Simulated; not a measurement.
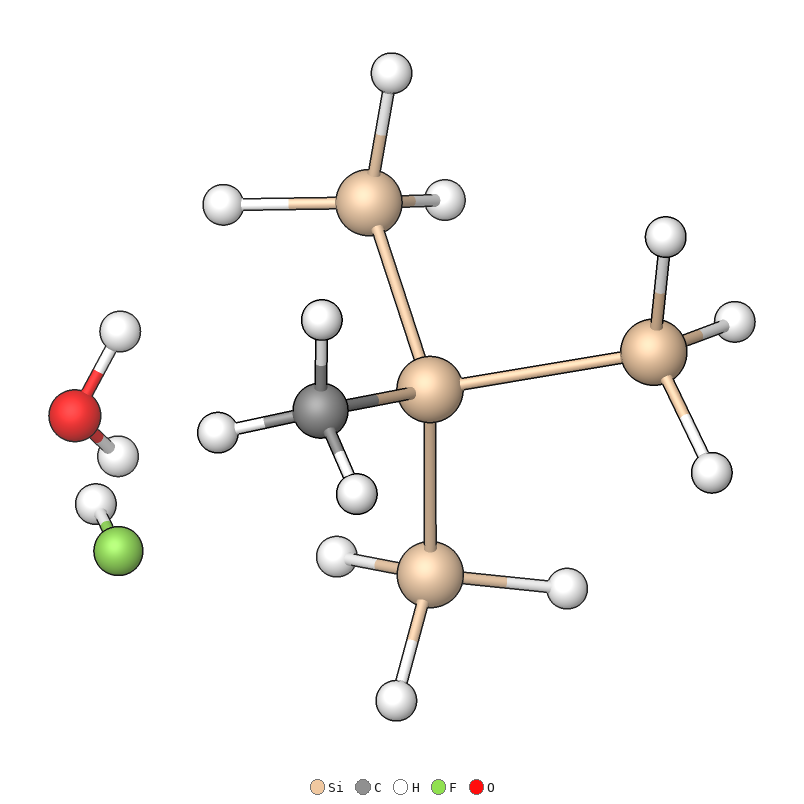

Ball-and-stick drawing of a structure.

The geometry was computed by an optimisation with PBE0-D4/def2-TZVP.

### Give the formula.

CH15FOSi4, 22 atoms: 1 carbon, 15 hydrogen, 1 fluorine, 1 oxygen and 4 silicon. Judged by distances it falls into 3 fragments: CH12Si4, HF, H2O.

### Which point group does it belong to?

C1.

### Count the bonded pairs by element.

9 Si–H, 3 Si–Si, 3 C–H, 2 O–H, 1 F–H, 1 C–Si. Sticks follow a distance rule.

The PBE0-D4/def2-TZVP run behind this (22 atoms in its input) took 67 s of wall time on one NVIDIA H100 GPU, with 4 threads of AMD EPYC 7R13. The host and GPU were shared, and the program was a development build.
